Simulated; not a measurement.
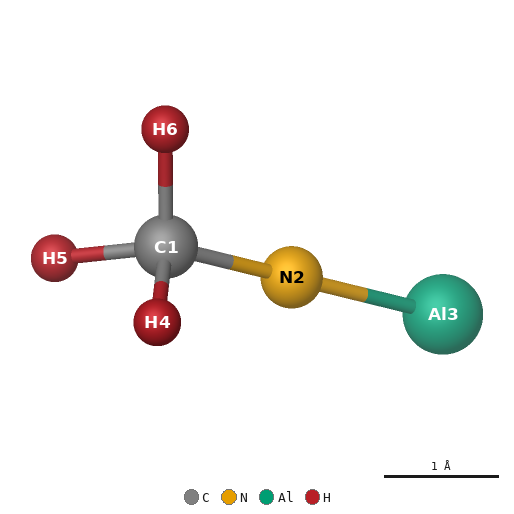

Numbered structure. Charge −1, singlet. Computed geometry: PBE0-D4/def2-TZVPD optimisation. No frequency run is at hand to confirm it as a minimum.

> What is the geometry at N2?

N2 has 2 neighbours (C1 at 1.40, Al3 at 1.68 Å); the arrangement is linear.

> Describe the coordination of atom 1.

C1 has 4 neighbours (N2 at 1.40, H4 at 1.11, H5 at 1.11, H6 at 1.11 Å); the arrangement is tetrahedral.

The PBE0-D4/def2-TZVPD run behind this (6 atoms in its input) took 11 s (wall time) on 2 threads of Arm Neoverse V2. The host was shared with other jobs. The program was a development build.
